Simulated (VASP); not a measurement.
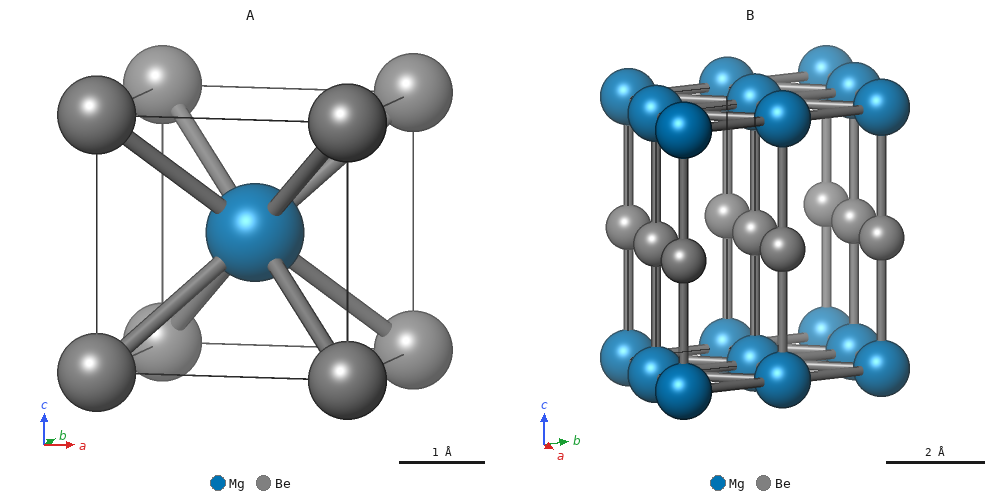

Two structures of MgBe, each relaxed (cell and atoms) at zero pressure; conventional cells in solid outline, small ones repeated, each panel with its own scale. Alike in all runs: VASP 6.6.1; functional r2SCAN; VASP's PAW PBE potentials, release 64 (Mg, Be); cutoff 600 eV; occupations methfessel-paxton, width 0.1 eV; no spin polarisation; no spin-orbit coupling.

**Give the type and space group of each panel.**

A: caesium chloride (CsCl, B2) type, Pm-3m; B: 2 atoms a cell on a primitive hexagonal lattice, P6/mmm.

**Which of these is lowest in energy, and how far above it do the others lie?**

A, then B (+597 meV/atom), static energies at zero smearing.

**Collect the results in a table.**

| panel | space group | E − E(lowest) (meV/atom) | volume (Å³/atom) |
| --- | --- | --- | --- |
| A | Pm-3m | 0 | 14.5 |
| B | P6/mmm | 597 | 17.2 |

The starts are database entries or structure types tried for this composition, and the most stable form need not be among them.

Caveat: the volume moved by over fifteen percent.

Of two timed runs behind this (r2SCAN cell relaxation; inputs of 2 atoms), the shorter took 22 s of wall time and the longer 3.9 min, on one MPI rank of Intel Xeon 6975P-C (Granite Rapids) or Intel Xeon Platinum 8559C (Emerald Rapids). Launch command: `mpirun -np 1 vasp_std > vasp.out`. The hosts were shared, so the times are rough.
